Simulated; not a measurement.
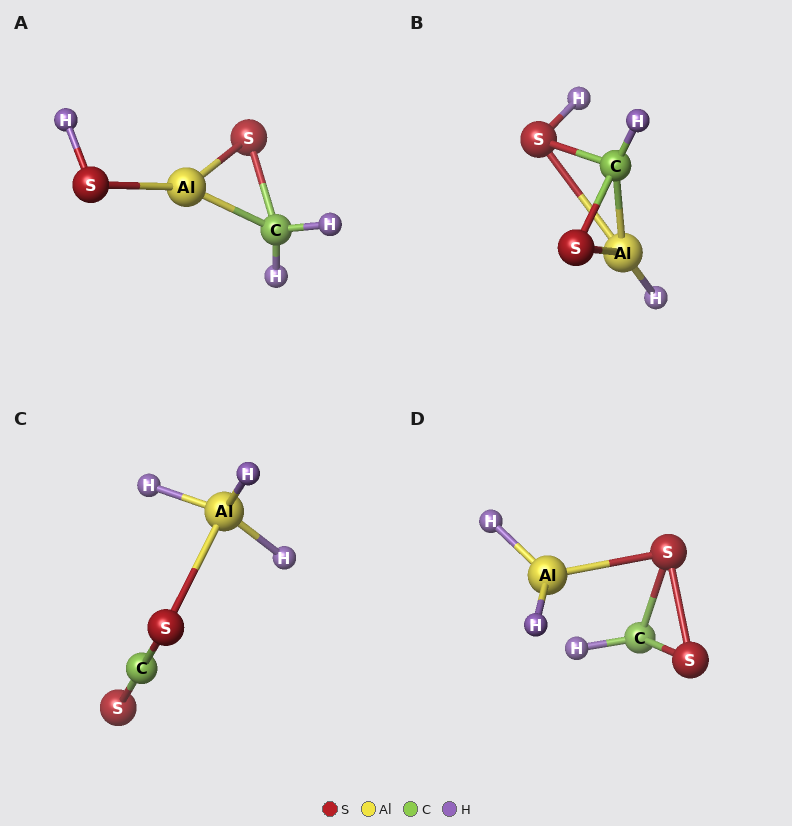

4 stationary structures of one formula. Geometries: PBE0-D4/def2-TZVP. Electronic energies: RHF-CCSD(T) (frozen core)/def2-TZVPP, without zero-point energy. No frequency run is at hand to confirm each as a minimum. Each is one conformer, not always the lowest.

Which structure is the most stable?

A is lowest (Cs); B lies 160.7 kJ/mol above it (C1), C lies 200.6 kJ/mol above it, D lies 375.0 kJ/mol above it (C1).

Cost: 4 timed runs behind this (CCSD(T)/def2-TZVPP; inputs of 7 atoms) took 15 to 36 s of wall time each, on 2 threads of AMD EPYC 7B13 or AMD EPYC 9R45. The hosts were shared with other jobs. The program was a development build.
